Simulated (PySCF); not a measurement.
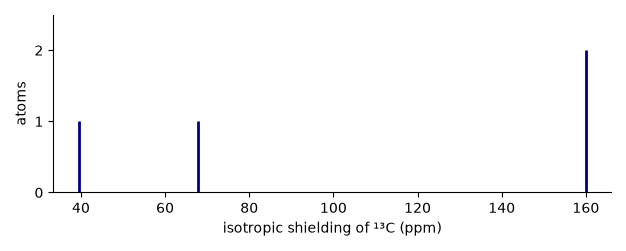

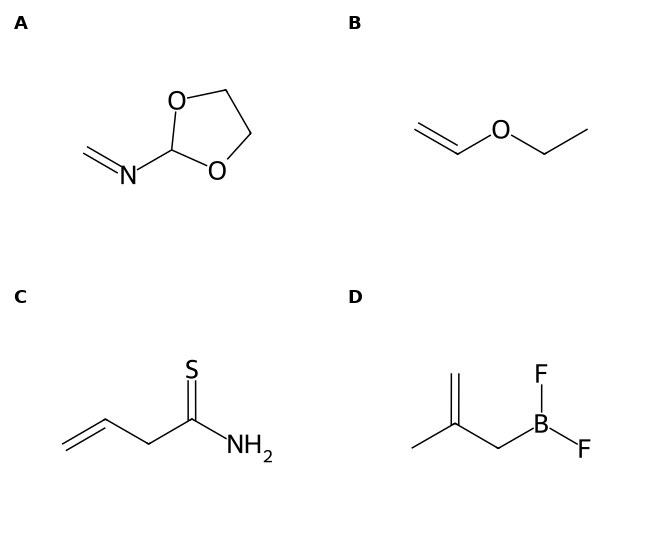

The sticks are computed shieldings of one of the molecules, for one fixed geometry (GFN2-xTB) with near-equal lines merged to their mean. Low shielding means a high chemical shift. Method: GIAO PBE0/pcSseg-1 NMR shielding, non-relativistic, gas phase (PySCF 2.14.0).

Match the spectrum to a structure.

Answer. D, `C=C(C)CB(F)F`. Its 4 C atoms give lines at 39.4, 67.9, 160.0 (2 atoms) ppm.

The geometry is semi-empirical. Around B such bond lengths and angles can be off by a tenth of an ångström or more and by several degrees, and values that hang on the shape move with them.

Run times: 4 timed runs behind this (PBE0/pcSseg-1 NMR shielding; inputs of 13 to 14 atoms) took 28 to 37 s of wall time each, on one thread of Arm Neoverse N1 or Intel Xeon at 2.5 GHz. The hosts were shared, so the times are rough.
